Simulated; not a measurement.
```sh
dft run in.yaml --threads 2 --pin off --events-out ev --progress --plain --max-ram 4352MiB
```

```yaml
crystal:
  periodic: [false, false, false]
  atoms:
    - {symbol: O, position_ang: [-1.899501, -0.846031, -1.096301]}
    - {symbol: C, position_ang: [0.438638, 0.588972, -0.259955]}
    - {symbol: S, position_ang: [1.209036, -0.165712, 0.906403]}
    - {symbol: H, position_ang: [-1.850062, -1.601587, -0.506688]}
    - {symbol: H, position_ang: [-1.080225, -0.316794, -0.822257]}
    - {symbol: H, position_ang: [2.457728, 0.535779, 1.398933]}
basis:
  gaussian: {orbitals: "def2-TZVPPD.json"}
total_charge: -1
hamiltonian: {xc: {name: wB97M-V}}
```

Describe the molecule in this file.

It has 6 atoms: 1 carbon, 3 hydrogen, 1 oxygen and 1 sulfur (CH3OS(-)). Judged by distances it falls into 2 fragments: H2O, CHS. The point group is Cs. All atoms lie on one plane. Coordination: 1 O bent; 1 S bent.

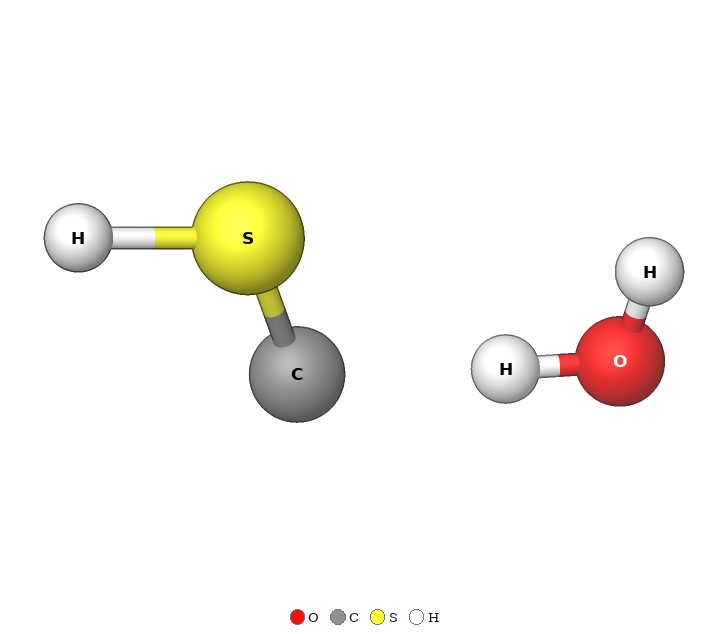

Run time: the wB97M-V/def2-TZVPPD run behind this (6 atoms in its input) took 7 s on 2 threads of Arm Neoverse V2. The host was shared, so the time is rough. The program was a development build.
